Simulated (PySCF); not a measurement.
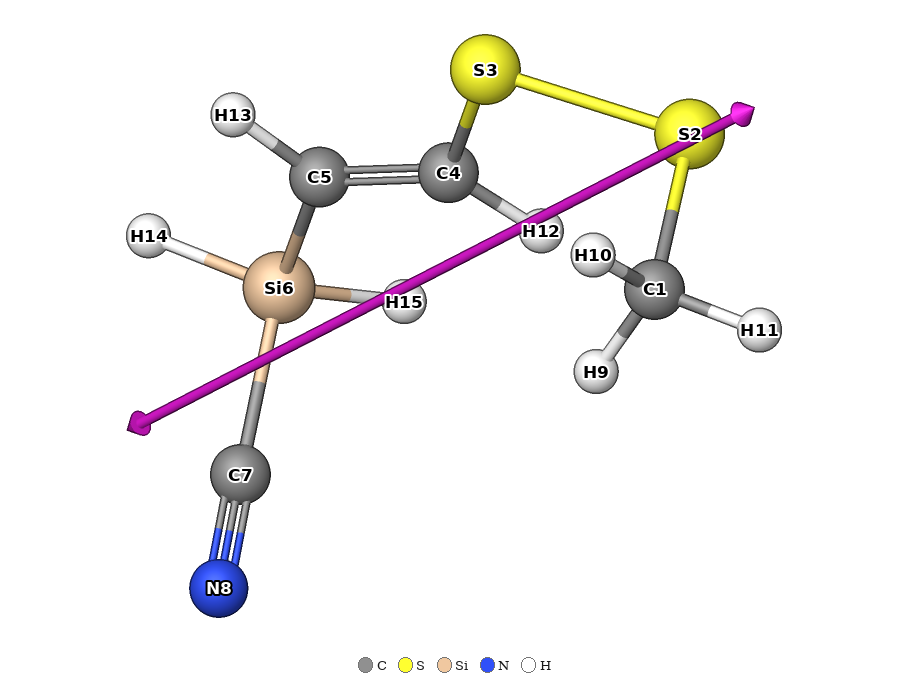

The double arrow shows the direction of the transition dipole to excited singlet state 3 (its length means nothing). The geometry was computed by an optimisation with GFN2-xTB. No frequency run is at hand to confirm it as a minimum. Properties computed with TDDFT ωB97X-D/def2-SVPD, vertical, gas phase, core orbitals frozen in the response (PySCF 2.14.0).

Question: Where does the transition lie, and how strong is it?

Answer: 5.37 eV (231 nm), oscillator strength 0.39, mainly HOMO → LUMO (weight 0.79); transition dipole 4.37 D.

The geometry is semi-empirical. Around Si such bond lengths and angles can be off by a tenth of an ångström or more and by several degrees, and values that hang on the shape move with them.

Timing: the TDDFT wB97X-D/def2-SVPD run behind this (15 atoms in its input) took 2.9 min of wall time on one thread of Intel Xeon at 2.5 GHz, with a peak memory of 1 GiB. The host was shared with other jobs, which can slow a run.
